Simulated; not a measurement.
FH6N3Ti···H2O

Input

```
crystal:
  periodic: [false, false, false]
  atoms:
    - { symbol: Ti, position_ang: [-0.058462, -0.636294, -0.282448] }
    - { symbol: O, position_ang: [0.57825, 0.688474, 2.47106] }
    - { symbol: H, position_ang: [-0.221747, 0.815147, 2.962671] }
    - { symbol: "N", position_ang: [1.663497, -0.146101, -0.80299] }
    - { symbol: H, position_ang: [2.419809, -0.795699, -0.928658] }
    - { symbol: H, position_ang: [1.992214, 0.796736, -0.908404] }
    - { symbol: "N", position_ang: [-1.113941, 0.892061, -0.150237] }
    - { symbol: H, position_ang: [-1.87357, 1.156416, -0.74836] }
    - { symbol: H, position_ang: [-0.937281, 1.584868, 0.554902] }
    - { symbol: "N", position_ang: [-0.768208, -1.678628, -1.651837] }
    - { symbol: H, position_ang: [-1.478623, -2.374366, -1.499448] }
    - { symbol: H, position_ang: [-0.463256, -1.685164, -2.608319] }
    - { symbol: F, position_ang: [-0.06045, -1.708096, 1.18259] }
    - { symbol: H, position_ang: [0.730669, -0.269155, 2.520579] }
basis:
  gaussian: { orbitals: def2-SVP }
hamiltonian:
  xc: hf
relax:
  f_tol: 0.03
  max_steps: 50
output:
  orbitals: {}
```

Launched as:

```sh
dft run input.yaml --threads 4 --pin off --max-ram 5120MiB --backend cpu --events-out ev --progress --plain --runs-dir out
```

The fields are those of the run's last geometry, not of the input's.

Theory: RHF/def2-SVP.

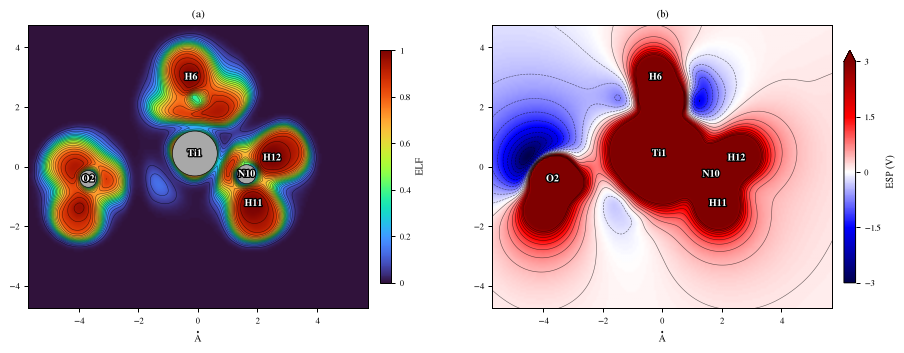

Figure 1. (a) ELF; (b) molecular electrostatic potential on the plane of atoms Ti1, N10 and H11. Grey discs cover the atomic cores in the ELF map.

Describe what can be read from this map.

The plane passes through Ti, O, H and N nuclei.
Ti–N (1.87 Å): the ELF peaks at about 0.90 in the valence shell of N, 0.6 Å from its nucleus, and is about 0.30 at the midpoint.
N–H (1.01 Å): the ELF climbs to about 1 towards the hydrogen, as it does in any bond to H; an ordinary covalent bond to hydrogen.
The ELF also peaks beside O2, away from the bonds: lone-pair regions.
Outside the dense part of the complex the potential is most negative (−3.0 V) near O2.

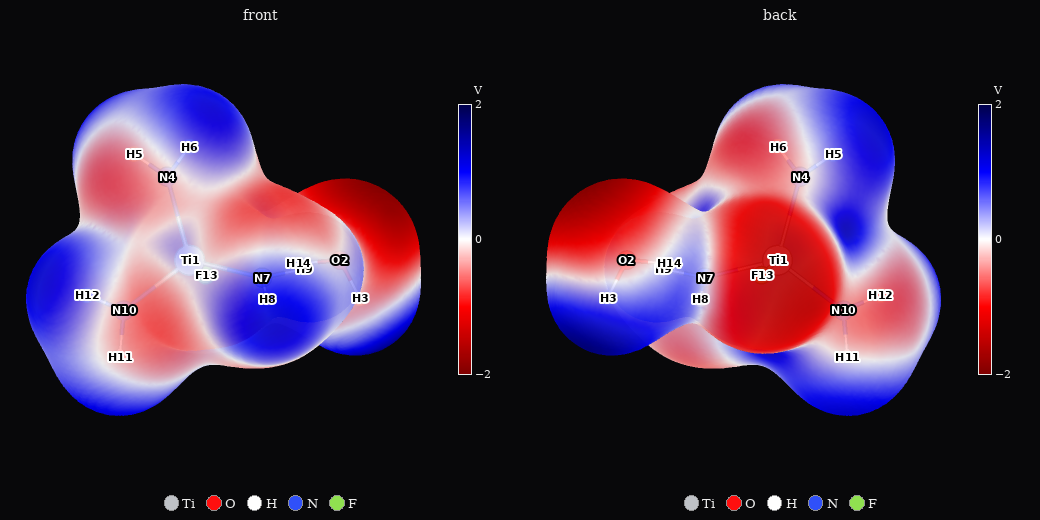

Figure 2. The electrostatic potential painted on the density surface at 0.001 e/bohr³, seen from the front and from behind; the colour scale runs from red (negative) to blue (positive).

Describe the electrostatic potential map.

The most negative region (about −1.8 V) lies over O2, the most positive (about +1.6 V) over H3. O2 is a likely acceptor of a hydrogen bond.

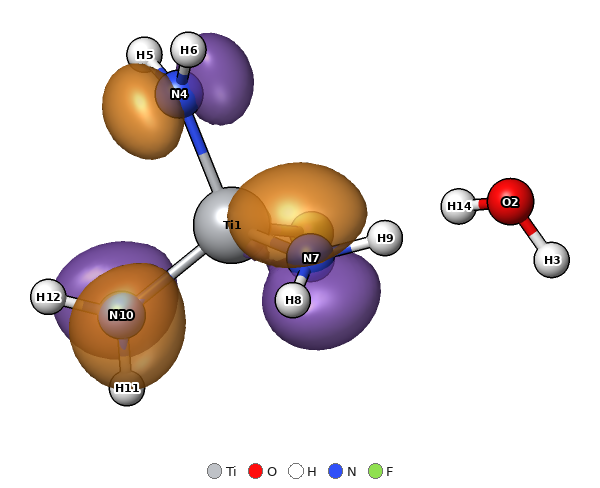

Figure 3. The HOMO at ±0.15 Å⁻³ᐟ² (orange and purple are the two phases), seen across its widest extent.

What is the character of this orbital?

By Hirshfeld shares it lies mainly on N7 (about 35 %), N10 (about 30 %), N4 (about 15 %) and Ti1 (about 15 %); largely a combination of lone pairs on N7, N10 and N4. Its energy is −10.59 eV.

A run of the calculation behind this (14 atoms in its input) needed 75 s on 4 threads of Intel Xeon Platinum 8259CL (Skylake/Cascade Lake), with a peak memory of 0.43 GiB. The host was shared, so the time is rough. The program was a development build.
